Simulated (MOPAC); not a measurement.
## Frequency calculation, with input and output: AlCl2F

- system: AlCl2F, SMILES [F][Al]([Cl])[Cl]
- method: PM6, closed shell (MOPAC 23.2.5)

The geometry was optimised with PM6.

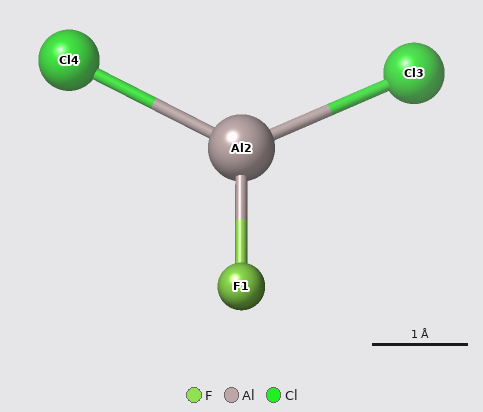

Fig. 1: The input geometry (ball-and-stick view, seen at a tilt; atoms are numbered from 1 in the order of the input). Sticks mark near contacts.

**The input (job.mop)**
```
PM6 THERMO(200,600,200) FORCE AUX(PRECISION=6) THREADS=1
AlCl2F frequencies

F      0.082409 1     0.379211 1     1.634081 1
Al     0.001457 1     0.016426 1     0.061154 1
Cl     1.234978 1    -1.471830 1    -0.632139 1
Cl    -1.327165 1     1.080432 1    -1.087600 1
```

Run on 1 thread of Arm Neoverse N1, 98 GiB of memory available, shared host.

Launched with:
```bash
mopac job.mop
```

**Log**
```
MOPAC v23.2.5
PM6 CALCULATION RESULTS

 *  PM6        - The PM6 Hamiltonian to be used
 *  FORCE      - FORCE CALCULATION SPECIFIED
 *  THREADS=1  - MULTI-THREADING NOT USED
 *  AUX        - OUTPUT AUXILIARY INFORMATION
 *  THERMO     - THERMODYNAMIC QUANTITIES TO BE CALCULATED
PM6 THERMO(200,600,200) FORCE AUX(PRECISION=6) THREADS=1
 AlCl2F frequencies

   ATOM   CHEMICAL          X               Y               Z
  NUMBER   SYMBOL      (ANGSTROMS)     (ANGSTROMS)     (ANGSTROMS)

     1       F          0.08240900  *   0.37921100  *   1.63408100  *
     2      Al          0.00145700  *   0.01642600  *   0.06115400  *
     3      Cl          1.23497800  *  -1.47183000  *  -0.63213900  *
     4      Cl         -1.32716500  *   1.08043200  *  -1.08760000  *

          CARTESIAN COORDINATES

    NO.       ATOM           X           Y           Z

     1         F          0.0824      0.3792      1.6341
     2        Al          0.0015      0.0164      0.0612
     3        Cl          1.2350     -1.4718     -0.6321
     4        Cl         -1.3272      1.0804     -1.0876

           Empirical Formula: F Al Cl2  =     4 atoms

      MOLECULAR POINT GROUP   :   C2v

      RHF CALCULATION, NO. OF DOUBLY OCCUPIED LEVELS = 12

          HEAT OF FORMATION =    -191.563504 KCALS/MOLE

          CARTESIAN COORDINATE DERIVATIVES

   NUMBER  ATOM         X            Y            Z

     1       F      0.021289    -0.016166    -0.002023
     2      Al     -0.022246    -0.013771     0.005475
     3      Cl      0.015421     0.021435    -0.001727
     4      Cl     -0.014464     0.008502    -0.001725

 DIPOLE           X         Y         Z       TOTAL
 POINT-CHG.     0.290     0.001     0.000     0.290
 HYBRID         0.056     0.000     0.000     0.056
 SUM            0.346     0.001     0.000     0.346

          GRADIENT NORM =   0.04917

          MOLECULAR WEIGHT =  116.89

          ROTATIONAL CONSTANTS IN CM(-1)

          A =    0.16560177   B =    0.07157761   C =    0.04997643

           PRINCIPAL MOMENTS OF INERTIA IN UNITS OF 10**(-40)*GRAM-CM**2

          A =      169.0365   B =      391.0825   C =      560.1191

          ORIENTATION OF MOLECULE IN FORCE CALCULATION

    NO.       ATOM         X         Y         Z

     1          F      -1.9276    0.0002    0.0001
     2         Al      -0.3114    0.0002    0.0001
     3         Cl       0.6356    1.8224    0.0001
     4         Cl       0.6343   -1.8226   -0.0001

    FIRST DERIVATIVES WILL BE USED IN THE CALCULATION OF SECOND DERIVATIVES

          ESTIMATED TIME TO COMPLETE CALCULATION =        0.38 SECONDS

    FOR POINT-GROUP C2v  THERE ARE   4 UNIQUE SYMMETRY FUNCTIONS.

 STEP:   1 TIME =     0.01 SECS, INTEGRAL =      0.01 TIME LEFT: 172799.98
 STEP:   2 TIME =     0.02 SECS, INTEGRAL =      0.02 TIME LEFT: 172799.96
 STEP:   3 TIME =     0.02 SECS, INTEGRAL =      0.04 TIME LEFT: 172799.95
 STEP:   4 TIME =     0.01 SECS, INTEGRAL =      0.05 TIME LEFT: 172799.94
 STEP:   5 TIME =     0.02 SECS, INTEGRAL =      0.06 TIME LEFT: 172799.92
 STEP:   6 TIME =     0.02 SECS, INTEGRAL =      0.08 TIME LEFT: 172799.91
 STEP:   7 TIME =     0.01 SECS, INTEGRAL =      0.09 TIME LEFT: 172799.90
 STEP:   8 TIME =     0.02 SECS, INTEGRAL =      0.10 TIME LEFT: 172799.88
 STEP:   9 TIME =     0.01 SECS, INTEGRAL =      0.11 TIME LEFT: 172799.88
 STEP:  10                       INTEGRAL =      0.11 TIME LEFT: 172799.88
 STEP:  11                       INTEGRAL =      0.11 TIME LEFT: 172799.88
 STEP:  12                       INTEGRAL =      0.11 TIME LEFT: 172799.88

(To convert to Hartree/Bohr^2, multiply by (10^(-21) x N x a0^2)/(4.184 x 627.51) =  0.0642)

           FORCE MATRIX IN MILLIDYNES/ANGSTROM

                  F  1      Al  2      Cl  3      Cl  4
 ------------------------------------------------------
     F    1   6.664228
    Al    2   6.218593  10.130091
    Cl    3   0.350145   3.944128   4.442490
    Cl    4   0.350027   3.945563   0.351335   4.442490

          HEAT OF FORMATION =    -191.563504 KCALS/MOLE

          ZERO POINT ENERGY       4.065 KCAL/MOL

           NORMAL COORDINATE ANALYSIS (Total motion = 1 Angstrom)

   Root No.       1         2         3         4         5         6

                 1 A1      1 B2      1 B1      2 A1      2 B2      3 A1

                 136.0     164.8     227.5     536.9     768.2    1010.0

           1    0.2394    0.0003   -0.0000    0.2529    0.0000    0.5265
           2   -0.0001    0.4974    0.0000   -0.0001    0.0025   -0.0002
           3   -0.0000    0.0000   -0.2616   -0.0000    0.0000   -0.0000
           4    0.2454   -0.0001    0.0000    0.1678    0.0003   -0.4062
           5   -0.0001   -0.1572   -0.0000   -0.0001    0.5359    0.0002
           6   -0.0000   -0.0000    0.4989   -0.0000    0.0000    0.0000
           7   -0.1574   -0.1564   -0.0000   -0.1317   -0.1069    0.0136
           8    0.2039   -0.0734    0.0000   -0.2580   -0.2045    0.0308
           9    0.0000    0.0000   -0.1198   -0.0000    0.0000   -0.0000
          10   -0.1576    0.1563   -0.0000   -0.1315    0.1067    0.0135
          11   -0.2038   -0.0735    0.0000    0.2581   -0.2046   -0.0309
          12   -0.0000   -0.0000   -0.1197    0.0000   -0.0000   -0.0000

           MASS-WEIGHTED COORDINATE ANALYSIS (NORMAL COORDINATES)

   Root No.       1         2         3         4         5         6

                 1 A1      1 B2      1 B1      2 A1      2 B2      3 A1

                 136.0     164.8     227.5     536.9     768.2    1010.0

           1    0.3831    0.0004   -0.0000    0.3915    0.0000    0.7331
           2   -0.0002    0.7926    0.0000   -0.0001    0.0032   -0.0003
           3   -0.0000    0.0000   -0.3795   -0.0000    0.0000   -0.0000
           4    0.4679   -0.0002    0.0000    0.3096    0.0004   -0.6741
           5   -0.0002   -0.2986   -0.0000   -0.0001    0.8199    0.0004
           6   -0.0000   -0.0000    0.8622   -0.0000    0.0000    0.0000
           7   -0.3441   -0.3404   -0.0000   -0.2785   -0.1875    0.0258
           8    0.4458   -0.1597    0.0000   -0.5458   -0.3587    0.0586
           9    0.0000    0.0000   -0.2373   -0.0000    0.0000   -0.0000
          10   -0.3446    0.3402   -0.0000   -0.2782    0.1872    0.0256
          11   -0.4455   -0.1600    0.0000    0.5460   -0.3589   -0.0587
          12   -0.0000   -0.0000   -0.2372    0.0000   -0.0000   -0.0000

          DESCRIPTION OF VIBRATIONS

 VIBRATION          1    1A1         ATOM PAIR     ENERGY CONTRIBUTION    RADIAL
 FREQUENCY           136.01         Al2 -- Cl4         +43.8% (234.1%)      0.1%
 TRANSITION DIPOLE   1.7131         Al2 -- Cl3         +43.8% (234.1%)      0.1%
 TRAVEL (Ang.)       0.2369         F 1 -- Al2         +12.4% (124.7%)    100.0%
 REDUCED MASS        8.8344
 EFFECTIVE MASS     35.1446
 FORCE CONSTANT      0.0963

 VIBRATION          2    1B2         ATOM PAIR     ENERGY CONTRIBUTION    RADIAL
 FREQUENCY           164.76         F 1 -- Al2         +54.4% (133.8%)      0.0%
 TRANSITION DIPOLE   2.0641         Al2 -- Cl3         +22.8% ( 86.7%)      0.8%
 TRAVEL (Ang.)       0.2117         Al2 -- Cl4         +22.8% ( 86.7%)      0.8%
 REDUCED MASS        9.1278
 EFFECTIVE MASS     24.5648
 FORCE CONSTANT      0.1460

 VIBRATION          3    1B1         ATOM PAIR     ENERGY CONTRIBUTION    RADIAL
 FREQUENCY           227.53         F 1 -- Al2         +38.2% ( 88.8%)      0.0%
 TRANSITION DIPOLE   3.3480         Al2 -- Cl3         +30.9% ( 79.9%)      0.0%
 TRAVEL (Ang.)       0.1381         Al2 -- Cl4         +30.9% ( 79.9%)      0.0%
 REDUCED MASS       15.5323
 EFFECTIVE MASS     26.6109
 FORCE CONSTANT      0.4737

 VIBRATION          4    2A1         ATOM PAIR     ENERGY CONTRIBUTION    RADIAL
 FREQUENCY           536.92         Al2 -- Cl4         +46.4% ( 75.4%)     88.7%
 TRANSITION DIPOLE   2.1797         Al2 -- Cl3         +46.4% ( 75.4%)     88.7%
 TRAVEL (Ang.)       0.1084         F 1 -- Al2          +7.3% ( 29.9%)    100.0%
 REDUCED MASS       10.6888
 EFFECTIVE MASS     32.0988
 FORCE CONSTANT      1.8155

 VIBRATION          5    2B2         ATOM PAIR     ENERGY CONTRIBUTION    RADIAL
 FREQUENCY           768.20         Al2 -- Cl3         +38.1% ( 85.5%)     90.0%
 TRANSITION DIPOLE   9.0238         Al2 -- Cl4         +38.1% ( 85.5%)     90.0%
 TRAVEL (Ang.)       0.0789         F 1 -- Al2         +23.7% ( 67.4%)      0.0%
 REDUCED MASS       14.0982
 EFFECTIVE MASS     29.6320
 FORCE CONSTANT      4.9019

 VIBRATION          6    3A1         ATOM PAIR     ENERGY CONTRIBUTION    RADIAL
 FREQUENCY          1010.00         F 1 -- Al2         +68.2% ( 99.3%)    100.0%
 TRANSITION DIPOLE   6.1454         Al2 -- Cl3         +15.9% ( 47.9%)     28.4%
 TRAVEL (Ang.)       0.0777         Al2 -- Cl4         +15.9% ( 47.9%)     28.5%
 REDUCED MASS       11.0589
 EFFECTIVE MASS     22.6031
 FORCE CONSTANT      6.6468

      SYMMETRY NUMBER FOR POINT-GROUP C2v =  2

          SYSTEM IS A GROUND STATE

 AlCl2F frequencies

          MOLECULE IS NOT LINEAR

          THERE ARE  6 GENUINE VIBRATIONS IN THIS SYSTEM
          THIS THERMODYNAMICS CALCULATION IS LIMITED TO
          MOLECULES WHICH HAVE NO INTERNAL ROTATIONS

                    CALCULATED THERMODYNAMIC PROPERTIES
                                          *
   TEMP. (K)   PARTITION FUNCTION   H.O.F.    ENTHALPY  HEAT CAPACITY ENTROPY
                                   KCAL/MOL   CAL/MOLE    CAL/K/MOL  CAL/K/MOL

 298.00  VIB.     0.6341D+01                  1333.2906     7.8394     8.1446
         ROT.     0.1085D+06                   888.2803     2.9808    26.0221
         INT.     0.6883D+06                  2221.5710    10.8202    34.1668
         TRA.     0.1222D+28                  1480.4672     4.9680    40.1809
         TOT.                     -191.564    3702.0381    15.7882    74.3476

 200.00  VIB.     0.2940D+01                   642.5258     6.1702     5.3560
         ROT.     0.5968D+05                   596.1613     2.9808    24.8334
         INT.     0.1755D+06                  1238.6871     9.1510    30.1894
         TRA.     0.6717D+27                   993.6021     4.9680    38.1997
         TOT.                     -193.033    2232.2892    14.1190    68.3891

 400.00  VIB.     0.1326D+02                  2198.7974     9.0498    10.6337
         ROT.     0.1688D+06                  1192.3226     2.9808    26.8996
         INT.     0.2238D+07                  3391.1199    12.0306    37.5333
         TRA.     0.1900D+28                  1987.2043     4.9680    41.6433
         TOT.                     -189.887    5378.3242    16.9986    79.1766

 600.00  VIB.     0.4715D+02                  4157.1516    10.3589    14.5861
         ROT.     0.3101D+06                  1788.4838     2.9808    28.1082
         INT.     0.1462D+08                  5945.6354    13.3397    42.6943
         TRA.     0.3490D+28                  2980.8064     4.9680    43.6577
         TOT.                     -186.339    8926.4418    18.3077    86.3520

   *: NOTE: HEATS OF FORMATION ARE RELATIVE TO THE
            ELEMENTS IN THEIR STANDARD STATE AT 298K
              (=  Standard Enthalpy of Formation).

            Hvib:  Zero-point energy is not included.
                   frequencies of less than zero cm-1 are not included.
            Hrot = (3/2)RT
            Htra = (3/2)RT + pV = (5/2)RT

            Heat capacity is Cp, not Cv

           FORCE CONSTANT IN CARTESIAN COORDINATES (Millidynes/A)

    ATOM   CHEMICAL       X               Y               Z
   NUMBER   SYMBOL  FORCE CONSTANT  FORCE CONSTANT  FORCE CONSTANT

      1       F        6.661440        0.191417        0.085118
      2      Al        7.872319        6.345320        0.611303
      3      Cl        1.026339        3.544256        0.060826
      4      Cl        1.022693        3.547901        0.060826

 *                    *
 * JOB ENDED NORMALLY *
 *                    *

 TOTAL JOB TIME:             0.13 SECONDS

 == MOPAC DONE ==
```

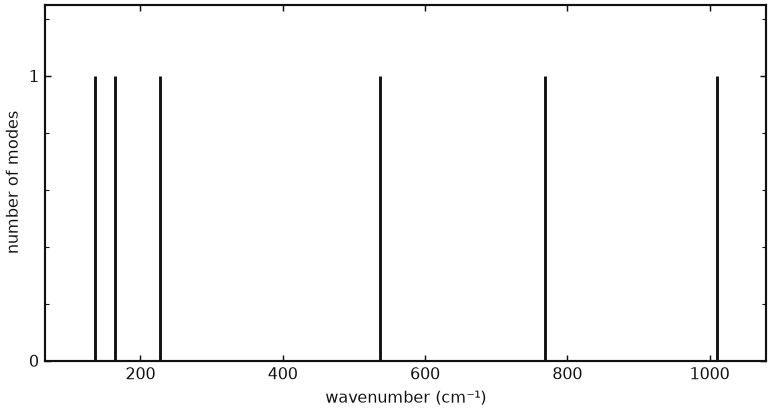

Fig. 2: Harmonic vibrational wavenumbers from the force constants; neighbouring modes closer than 4 cm⁻¹ are counted in one stick. 6 modes from 136 to 1010 cm⁻¹, none imaginary.

**Key numbers**

- outcome: converged
- heat of formation: −191.56 kcal/mol
- basis functions: 31
- zero-point energy: 0.006478 hartree
- wavenumbers, lowest and highest: 136 and 1010 cm⁻¹
- peak memory: 0.072 GiB

**Remarks**

MOPAC's energies along a path are heats of formation.
